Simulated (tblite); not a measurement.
**Frequency calculation of C2H4Cl3Si**

System: C2H4Cl3Si, multiplicity 2.
Method: GFN2-xTB harmonic vibrations, gas phase (tblite 0.8.0).

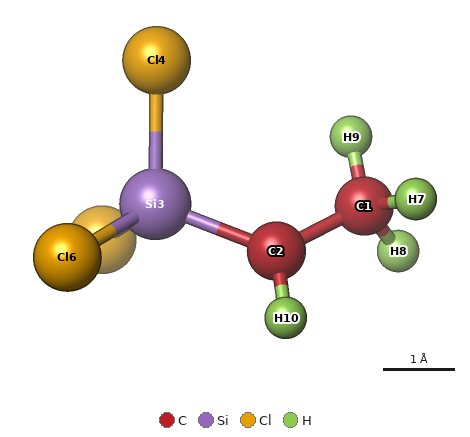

Figure 1. The input geometry (ball-and-stick view, seen at a tilt; atoms are numbered from 1 in the order of the input). Bond lengths as drawn: Cl–Si 2.02 to 2.04 Å, C–C 1.48 Å, C–H 1.08 to 1.09 Å and C–Si 1.85 Å.

The input
```
{"job": {"kind": "ir", "xc": "GFN2-xTB", "basis": "xTB"}, "charge": 0, "multiplicity": 2}
C     -1.359387     0.078341     0.647003
C     -0.251885    -0.529461    -0.115605
Si     1.454519     0.171403    -0.244687
Cl     1.369600     2.194829    -0.329045
Cl     2.612329    -0.311162     1.360904
Cl     2.355501    -0.554925    -1.904050
H     -2.253064     0.159353     0.023721
H     -1.637456    -0.564898     1.487359
H     -1.099511     1.060394     1.030513
H     -0.476952    -1.473660    -0.590272
```

The first line tells a small driver script what to run in tblite; the rest is the geometry in Å.

Machine: 1 CPU thread, shared host.

Command:
```bash
OMP_NUM_THREADS=1 python <driver script> task.json out
```

Output
```
mode    cm-1     km/mol
  1      13.9      0.01
  2      80.1      2.65
  3      98.9      0.95
  4     121.7      0.17
  5     143.1      9.45
  6     179.8     17.05
  7     180.6     22.82
  8     316.4     11.76
  9     406.9     16.53
 10     458.2     15.07
 11     514.0     93.14
 12     530.9     93.26
 13     752.9     96.03
 14     941.2      0.50
 15    1007.3     14.70
 16    1164.5      1.28
 17    1292.2      4.69
 18    1375.7     37.98
 19    1439.0      3.99
 20    1464.1     11.58
 21    2928.4      3.82
 22    2967.7      5.26
 23    3054.3     10.60
 24    3068.6     18.92
ZPE 146.546  H(298)-E 173.683  G(298)-E 50.813 kJ/mol  S 412.11 J/(mol K)
```

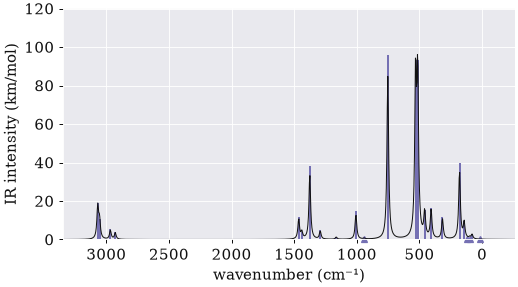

Figure 2. Harmonic infrared spectrum, unscaled: sticks (degenerate modes added up, dark ones marked on the axis) with a Lorentzian envelope of 16 cm⁻¹ full width, scaled to the tallest stick. 24 modes from 14 to 3069 cm⁻¹, none imaginary. The strongest line is at 753 cm⁻¹ (96 km/mol).

Key numbers

```json
{"quantity": "outcome", "value": "converged"}
{"quantity": "total energy", "value": "−591.8707 eV"}
{"quantity": "zero-point energy", "value": "35.0250 kcal/mol"}
{"quantity": "peak memory", "value": "0.4 GiB"}
```

The GFN2-xTB harmonic vibrations run behind this (10 atoms in its input) took 0.35 s of wall time on one thread of Arm Neoverse V2. The machine was shared with other jobs.
